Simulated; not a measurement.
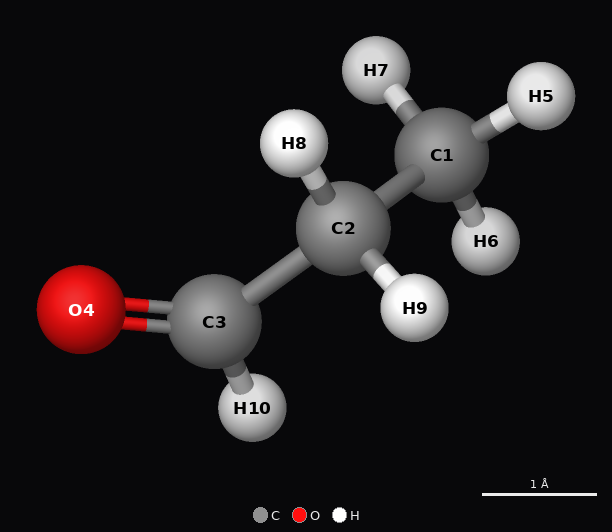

Numbered structure. Computed geometry: PBE-D4/def2-SVP optimisation. No frequency run is at hand to confirm it as a minimum.

What are the angles C2–C1–H5, C2–C1–H6, C2–C1–H7, C1–C2–C3, C1–C2–H8, C1–C2–H9, C3–C2–H8, C3–C2–H9, C2–C3–O4, C2–C3–H10, O4–C3–H10?

```
    angle  degrees
 C2–C1–H5    111.1
 C2–C1–H6    111.4
 C2–C1–H7    111.3
 C1–C2–C3    112.4
 C1–C2–H8    112.5
 C1–C2–H9    109.3
 C3–C2–H8    108.1
 C3–C2–H9    106.6
 C2–C3–O4    125.5
C2–C3–H10    113.6
O4–C3–H10    120.9
```

Time and hardware: the run behind this (10 atoms in its input) took 4.2 s (wall time) on 4 threads of Arm Neoverse V2. The host was shared with other jobs. The program was a development build.
